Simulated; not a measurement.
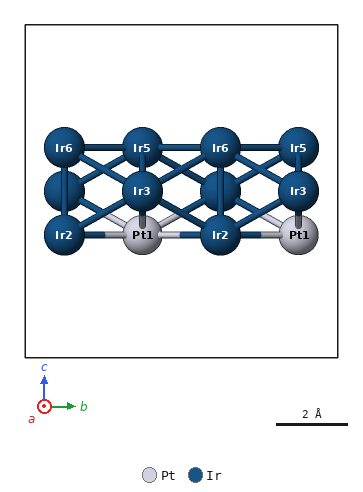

Figure 1. The structure (ball-and-stick view of the 1 × 2 repeat of the cell, with the vacuum cut short, along the a axis; atoms are numbered from 1 in the order of the input). An atom can appear more than once, as a periodic image. Near neighbours in the periodic cell (some may lie outside the picture): Pt has 7 Ir at 2.50 to 2.80 Å; Ir has 5 Ir at 2.50 to 2.80 Å and 2 Pt at 2.55 Å; Ir has 8 Ir at 2.54 to 2.80 Å and 2 Pt at 2.67 to 2.80 Å; Ir has 6 Ir at 2.55 to 2.80 Å and 1 Pt at 2.50 Å; Ir has 7 Ir at 2.50 to 2.80 Å.

## Single-point calculation, with input and output: Ir$_{5}$Pt (part 1 of 2)

Ir$_{5}$Pt (slab, 6 atoms in the cell), computed with DFT, PBE, all-electron LAPW, scalar-relativistic, no spin polarisation.

It belongs to a series of runs on one base structure; here: Pt in place of Ir in the outer layer, LAPW. Figures and captions count atoms from 1; the log counts them from 0 in places.

The input:
```yaml
crystal:
  lattice:
    - [4.7608545807, 0.0, 0.0]
    - [0.0, 4.4541505768, 0.0]
    - [0.0, 0.0, 18.7487]
  atoms:
    - { symbol: Pt, position: [0.3694880858, 0.75, 0.4333704415] }
    - { symbol: Ir, position: [0.6305119142, 0.25, 0.4333704415] }
    - { symbol: Ir, position: [0.8728142312, 0.75, 0.5000000076] }
    - { symbol: Ir, position: [0.1271857688, 0.25, 0.5000000076] }
    - { symbol: Ir, position: [0.3694881045, 0.75, 0.566629551] }
    - { symbol: Ir, position: [0.6305118955, 0.25, 0.566629551] }
kpoints:
  mp_grid: { grid: [7, 8, 1] }
scf:
  occupations: { method: fermi_dirac, width: 0.08 }
hamiltonian:
  xc: pbe
  pseudopotentials: { kind: all_electron, lapw: { basis_error: 0.001 } }
output:
  forces: true
  stress: true
  eigenvalues: true
efield:
  axis: 3
  amplitude: 0
  dipole_correction: true
```

Hardware: 2 threads of Intel Xeon (Granite Rapids), 32 GiB of memory available, shared host.

Launch command:
```bash
dft run input.yaml --threads 2 --pin off --max-ram 4096MiB --backend cpu --events-out ev --progress --plain --runs-dir out
```

The program's output:
```
LAPW: plane waves up to 9.552 Å⁻¹, error target 1.0e-3 eV per atom; small_component_spin mean_spin; Ir in spheres of 1.249 Å, 47 of its electrons in bands, Dirac shells []; Pt in spheres of 1.249 Å, 48 of its electrons in bands, Dirac shells [] (how accurate: hamiltonian.pseudopotentials.lapw.basis_error, Limitations)
Engine: dft, x86_64-unknown-linux-gnu
Pseudopotentials: kind: all_electron
Pseudopotential: Pt, LAPW, valence charge 48, lapw/all_electron/scalar/gaussian/Pt, Koelling and Harmon's equation, gaussian nucleus
Pseudopotential: Ir, LAPW, valence charge 47, lapw/all_electron/scalar/gaussian/Ir, Koelling and Harmon's equation, gaussian nucleus
Functional definition: PBE
  parameter kappa = 0.804
  parameter beta = 0.06672455060314922
  exchange = pbe_x(kappa = kappa, mu = beta*pi^2/3)
  correlation = pbe_c(beta = beta)
Crystal: 6 atoms, lattice volume = 397.577 Å³
Basis set: ecut = 347.60726418532425 eV, 5835 PW (Γ), exchange–correlation at level 2
Bands: 170, of which v1, the nominal top of the filled ones, is band 142 counted from 1 (141 counted from 0)
Symmetry: 2 space group operations
Space group: Pm (ITA 6), of the structure as read, at distance tolerance 7.4e-5 Å
k-points: 20 of 56 (time reversal used)
Non-local potential: Pt, projectors of the file, none
Non-local potential: Ir, projectors of the file, none
Initial density: superposition of atomic densities (neutral atoms: chi_scale 0, normalization atom)
Initial wavefunctions: plane waves of lowest kinetic energy (no species holds an atomic orbital)
Functional: x = pbe(κ = 0.804, μ = 0.2195149727645171), c = pbe(β = 0.06672455060314922)
iter 1 solved again at ethr=1.23e-2 eV; its pass at ethr=1.00e-1 eV (dr2=3.48e1 eV) is discarded
SCF iter   1: F=—  HF=-2926083.117737 eV  |F-HF|=—  |Δ(HF+E_count)|=         —  Δρ=4.54e-2  dr2=3.48e1  ethr=1.23e-2  p=-0.000 e·Å  D=-3.09e-8 V/Å  ΔV_dip=0.00 eV  dr2_dipole=3.03e0  V_vac-E_F(+/−)=6.17/6.17 eV  ⟨swp⟩=2.0  Hψ=19751  notcnv=0
efield: sawtooth ramp at fractional position 0.9500 (placed from the atoms, in the widest stretch of the axis that holds none; the zero of the levels goes with the place), width 0.1000; the density the first Hamiltonian is built on has a dipole p = -0.000 e·Å; the dipole correction subtracts the counter field D = -7.30e-11 V/Å, which shifts the + side's vacuum level by +0.00 eV against the − side's; the planar-averaged density in the ramp window peaks in size at 5.0e-7 e/Å³
preconditioner: auto → LDOS  [metal: Δε(μ)=0.012 eV  Ē_g=10.396 eV  σ=0.080 eV  W_gap=0.04  n_scr=110 (ndim 8)  ℏωp=13.8 eV  f_vac=0.722  D(μ)=9.32/eV (n_scr^D=68)  β→1.0]
SCF iter   2: F=—  HF=-2926080.808688 eV  |F-HF|=—  |Δ(HF+E_count)|=    2.31e0  Δρ=2.03e-2  dr2=3.87e0  ethr=1.23e-2  p=0.006 e·Å  D=2.63e-3 V/Å  ΔV_dip=-0.05 eV  dr2_dipole=5.31e-4  V_vac-E_F(+/−)=4.89/4.94 eV  ⟨swp⟩=3.0  Hψ=9461  notcnv=0
SCF iter   3: F=—  HF=-2926079.969151 eV  |F-HF|=—  |Δ(HF+E_count)|=   8.40e-1  Δρ=7.56e-3  dr2=6.53e-1  ethr=1.37e-3  p=-0.006 e·Å  D=-2.66e-3 V/Å  ΔV_dip=0.05 eV  dr2_dipole=9.12e-3  V_vac-E_F(+/−)=5.33/5.28 eV  ⟨swp⟩=3.0  Hψ=10820  notcnv=0
iter 4 solved again at ethr=1.90e-5 eV; its pass at ethr=2.31e-4 eV (dr2=5.39e-2 eV) is discarded
SCF iter   4: F=—  HF=-2926079.836660 eV  |F-HF|=—  |Δ(HF+E_count)|=         —  Δρ=2.43e-3  dr2=5.39e-2  ethr=1.90e-5  p=-0.005 e·Å  D=-2.28e-3 V/Å  ΔV_dip=0.04 eV  dr2_dipole=1.99e-3  V_vac-E_F(+/−)=5.18/5.14 eV  ⟨swp⟩=2.0  Hψ=17312  notcnv=0
the basis was enlarged: its passes take 2.8 MiB over the memory plan, 2 of 2 planned eigensolver slots
SCF iter   5: F=—  HF=-2926079.837202 eV  |F-HF|=—  |Δ(HF+E_count)|=   5.41e-4  Δρ=9.86e-4  dr2=8.86e-3  ethr=1.90e-5  p=-0.004 e·Å  D=-1.72e-3 V/Å  ΔV_dip=0.03 eV  dr2_dipole=4.80e-4  V_vac-E_F(+/−)=5.11/5.08 eV  ⟨swp⟩=2.0  Hψ=9930  notcnv=0
SCF iter   6: F=—  HF=-2926079.836657 eV  |F-HF|=—  |Δ(HF+E_count)|=   5.45e-4  Δρ=3.33e-4  dr2=1.05e-3  ethr=3.13e-6  p=-0.004 e·Å  D=-1.99e-3 V/Å  ΔV_dip=0.04 eV  dr2_dipole=4.73e-5  V_vac-E_F(+/−)=5.10/5.06 eV  ⟨swp⟩=2.0  Hψ=9887  notcnv=0
SCF iter   7: F=—  HF=-2926079.836547 eV  |F-HF|=—  |Δ(HF+E_count)|=   1.10e-4  Δρ=1.14e-4  dr2=1.09e-4  ethr=3.69e-7  p=-0.005 e·Å  D=-2.12e-3 V/Å  ΔV_dip=0.04 eV  dr2_dipole=4.23e-6  V_vac-E_F(+/−)=5.09/5.05 eV  ⟨swp⟩=2.0  Hψ=9876  notcnv=0
SCF iter   8: F=—  HF=-2926079.836576 eV  |F-HF|=—  |Δ(HF+E_count)|=   2.83e-5  Δρ=2.97e-5  dr2=4.96e-6  ethr=3.84e-8  p=-0.005 e·Å  D=-2.18e-3 V/Å  ΔV_dip=0.04 eV  dr2_dipole=3.22e-8  V_vac-E_F(+/−)=5.09/5.05 eV  ⟨swp⟩=2.2  Hψ=9888  notcnv=0
SCF iter   9: F=—  HF=-2926079.836579 eV  |F-HF|=—  |Δ(HF+E_count)|=   3.54e-6  Δρ=1.17e-5  dr2=8.41e-7  ethr=1.75e-9  p=-0.005 e·Å  D=-2.20e-3 V/Å  ΔV_dip=0.04 eV  dr2_dipole=2.61e-9  V_vac-E_F(+/−)=5.09/5.05 eV  ⟨swp⟩=3.0  Hψ=9926  notcnv=0
SCF iter  10: F=-2926079.836580 eV  HF=-2926079.836580 eV  |F-HF|=3.17e-8  |Δ(HF+E_count)|=   5.75e-7  Δρ=3.45e-6  dr2=8.54e-8  ethr=2.97e-10  p=-0.005 e·Å  D=-2.20e-3 V/Å  ΔV_dip=0.04 eV  dr2_dipole=5.28e-10  V_vac-E_F(+/−)=5.09/5.05 eV  ⟨swp⟩=3.0  Hψ=9980  notcnv=0
SCF 1 converged in 10 iterations: F = -2926079.836580 eV  dr2 = 8.54e-8
```

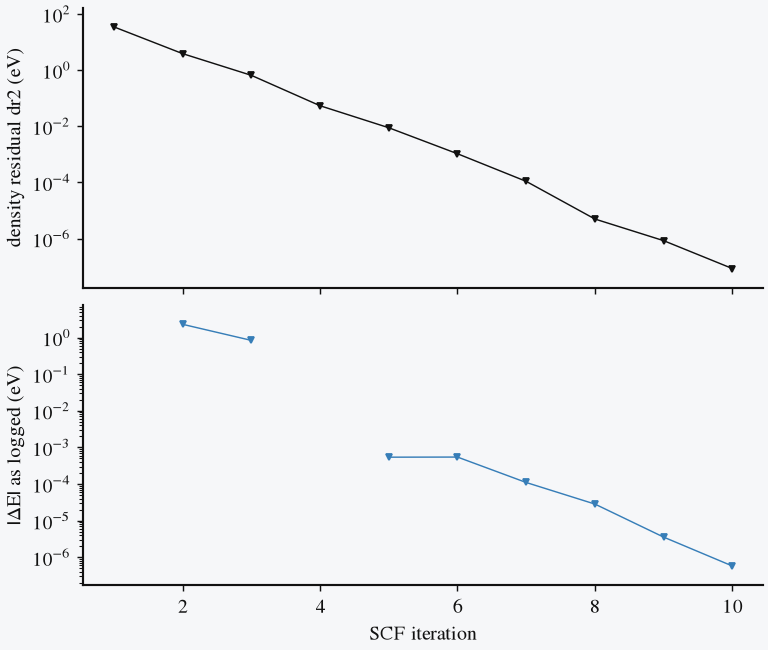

Figure 2. Convergence of the self-consistent field: density residual dr2 and size of the energy change against the SCF iteration. The residual falls at every step.

```
SCF converged after 10 iterations
Free energy (F): -2926079.836580 eV
Harris-Foulkes:  -2926079.836580 eV  (|F-HF|=3.17e-8)
Internal energy: -2926079.633123 eV  (E = F + TS)
E sigma→0 (E₀):  -2926079.734851 eV
Entropy (-TS):   -0.203457 eV (-33.909 meV/atom)
Fermi energy:    2.791671 eV
Dipole field:    D = -0.002205 V/Å  (p = -0.004845 e·Å, saw-weighted, corrected)
Work function:   Φ+ = 5.0910 eV   Φ− = 5.0497 eV
Levels:          The Fermi level and band energies are counted from a zero that moves with the ramp; work functions are not
--- Per-component energies (eV) ---
  E_band       = -42313.266626
  E_kinetic    = 3313009.204177
  E_xc         = -57062.244229
  E_efield     = 0.000005  (sawtooth field / dipole correction)
  E_electrostatic = -6182026.593077  (all electrons and nuclei)
  E_smearing   = -0.203457  (= −TS)
  E_closure    = 0.000000  (closes the sum)
  E_atoms      = -2926034.933883  (free atoms, spherical and without spin; not in F)
  Σ components = -2926079.836580   (vs F -2926079.836580, Δ=0.00e0)
  Basis errors (estimates in eV, not in F): energy 4.3e-4 per atom: plane waves 3.9e-4 (2.3e-4 summed), levels above the bands 5.9e-60, relativity 6.4e-8, radial functions 3.5e-5, core shells 5.6e-8; eigenvalues (radial functions only) 5.1e-7; not estimated: angular momenta, meshes, grids; target (lapw.basis_error) 1.0e-3; muffin-tin radii Ir 1.249 Å, Pt 1.249 Å
--- Forces (eV/Å), atoms counted from 1 ---
  atom   1  Pt    -0.54036162     0.00000000    -1.30347815
  atom   2  Ir     0.85045562     0.00000000     0.42356697
  atom   3  Ir    -0.22688891     0.00000000     0.36036422
  atom   4  Ir     0.07890769     0.00000000    -0.01417560
  atom   5  Ir    -0.08524061     0.00000000     0.51633151
  atom   6  Ir    -0.07688427     0.00000000     0.01739965
  max |Σ_I F_I| component: 1.21e-5 eV/Å
--- Stress (GPa, compression-positive) ---
       -1.154368       0.000000      -0.237737
        0.000000       0.251919       0.000000
       -0.237737       0.000000       0.712810
  P = ⅓ Tr σ = -0.0632 GPa (-0.632 kbar)
--- Band table (eV; the first three rows and the last of 20) ---
  k-point 0: bands = ["-513.3207", "-513.2869", "-513.2066", "-487.9612", "-487.9555", "-487.9228", "-487.8928", "-487.8359", "-487.8069", "-487.7394", "-487.6999", "-487.6902", "-487.6724", "-487.6313", "-487.5794", "-487.5471", "-487.5471", "-487.4714", "-300.6191", "-300.6173", "-300.5532", "-300.5246", "-300.4956", "-282.4831", "-282.4696", "-282.4303", "-282.4157", "-282.4078", "-282.3919", "-282.3633", "-282.3625", "-282.3255", "-282.2892", "-282.2476", "-282.2337", "-282.2011", "-282.1999", "-282.1797", "-282.1577", "-282.1361",
      "-282.1177", "-282.1006", "-282.0844", "-282.0634", "-282.0629", "-282.0291", "-281.9732", "-281.9650", "-95.7853", "-89.7144", "-89.6449", "-89.4884", "-89.4241", "-89.3175", "-64.3720", "-64.3687", "-64.3030", "-64.3006", "-64.2562", "-64.2468", "-64.2403", "-54.1687", "-54.1685", "-54.1123", "-54.1112", "-54.1108", "-54.1014", "-54.0692", "-54.0600", "-54.0355", "-54.0213", "-53.9967", "-53.9932", "-53.9909", "-53.9633", "-53.9244", "-53.9207", "-53.8882", "-53.8865", "-53.8720",
      "-53.8661", "-53.8168", "-53.8151", "-53.8147", "-53.8075", "-53.7951", "-53.7802", "-53.7603", "-53.7586", "-53.7486", "-53.7424", "-53.7008", "-53.6977", "-53.6716", "-53.6346", "-53.6335", "-50.1236", "-50.0918", "-49.8846", "-47.0240", "-46.8650", "-46.7376", "-46.6508", "-46.5526", "-46.4067", "-46.3810", "-46.2871", "-46.2542", "-46.2257", "-46.2098", "-46.1589", "-46.1054", "-46.1044", "-45.9904", "-6.2770", "-3.7842", "-3.1999", "-2.7528", "-2.5585", "-2.3043",
      "-2.2068", "-2.1103", "-1.8237", "-1.5930", "-1.4221", "-0.8796", "-0.7258", "-0.3587", "-0.0084", "0.0766", "0.2869", "0.3008", "0.3717", "0.4968", "0.5654", "1.0463", "1.1169", "1.4935", "1.9835", "2.2441", "2.3565", "2.6008", "2.6847", "3.4255", "3.7596", "4.0932", "4.7246", "4.8384", "6.7112", "7.4482", "7.6305", "7.9264", "8.4731", "9.1930", "9.5277", "9.9285", "10.3933", "10.7047", "11.6863", "11.9035",
      "12.0128", "12.0539", "12.4136", "12.6458", "13.9486", "14.0356", "14.0674", "14.1125", "14.1914", "14.6938"]
```

Time and hardware: the run behind this (6 atoms in its input) took 4.3 min of wall time on 2 threads of Intel Xeon 6975P-C (Granite Rapids). The machine was shared with other jobs. The program was a development build.
